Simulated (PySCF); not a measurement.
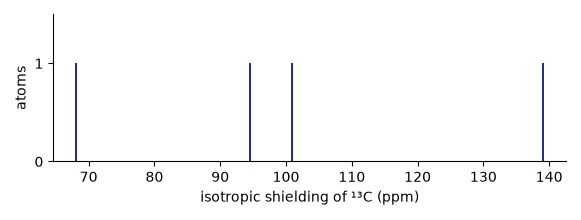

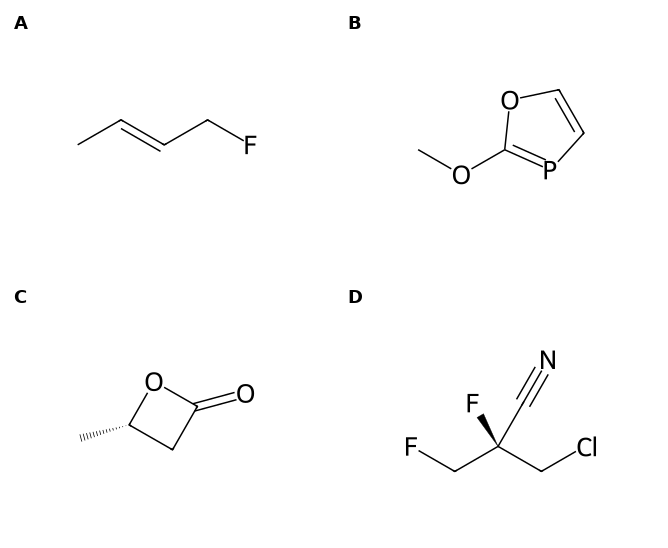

The sticks are computed shieldings of one of the molecules, for one fixed geometry (GFN2-xTB) with near-equal lines merged to their mean. Low shielding means a high chemical shift. Method: GIAO PBE0/pcSseg-1 NMR shielding, non-relativistic, gas phase (PySCF 2.14.0).

### Match the spectrum to a structure.

D, `N#C[C@@](F)(CF)CCl`. Its 4 C atoms give lines at 68.2, 94.5, 100.9, 139.0 ppm.

The geometry is semi-empirical. Around P such bond lengths and angles can be off by a tenth of an ångström or more and by several degrees, and values that hang on the shape move with them.

Time and hardware: 4 timed runs behind this (PBE0/pcSseg-1 NMR shielding; inputs of 12 atoms) took 7.5 to 19 s of wall time each, on one thread (processor not recorded).
